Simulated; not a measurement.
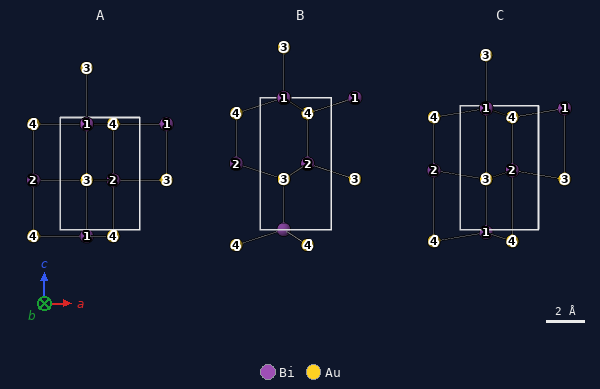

3 geometries from one relaxation of solid BiAu (built on the wurtzite_186 type) (coarse preliminary run), in shuffled order. The picture is a ball-and-stick view of the cell of the calculation, seen along the b axis.

Case: wurtzite type (P6_3mc, No. 186).

Method: DFT PBE, scalar-relativistic, plane waves, PAW. (plane-wave cutoff 420 eV; k-point mesh 6 × 6 × 4; occupations gaussian; smearing width 0.1 eV; no spin polarisation; cell and atoms relaxed; force threshold 0.04 eV/Å; at most 70 steps)

**Put them in the order of the run, from the start to the converged end.**

B, C, A. They are steps 0, 3, 8, at +262 meV per atom, +60.4 meV per atom relative to the last. After 7 accepted moves (8 points after the start) the energy has fallen by 262 meV per atom. The largest force component goes from 0.073 to 0.0014 eV/Å. The pressure goes from 9.80 to 0.18 GPa. The SCF was repeated once at an unchanged geometry on a basis and grid sized afresh for the cell, which shifted the energy by 3.0 meV per atom at most. The largest moves relative to the cell, 0.35 Å, are those of Bi1, Bi2, Au3 and Au4. Au4 goes along +c. By element the largest moves are Au 0.35 Å, Bi 0.35 Å. The volume changes by +6.7 %, with a = b 4.388 → 4.916 Å (+12.0 %), c 7.028 → 5.977 Å (−14.9 %). Among the contacts that change: Bi1–Au3 4.342 → 2.989 Å, Bi1–Au3 (another image) 2.685 → 2.988 Å, Bi1–Au4 2.666 → 2.838 Å. New bonds form: Bi1–Au3 (4.34 → 2.99 Å), Bi2–Au4 (4.34 → 2.99 Å). Bond angles that change, for instance: Au3–Bi1–Au4 108.1° → 90.0°, Bi1–Au3–Bi2 108.1° → 90.0°, Au4–Bi1–Au4 110.8° → 120.0°. The space group (tolerance 0.01 Å) goes from P6_3mc (No. 186) to P6_3/mmc (No. 194). The run took 83 s on 1 thread of Arm Neoverse V2, on a shared host, peak memory 0.39 GiB.
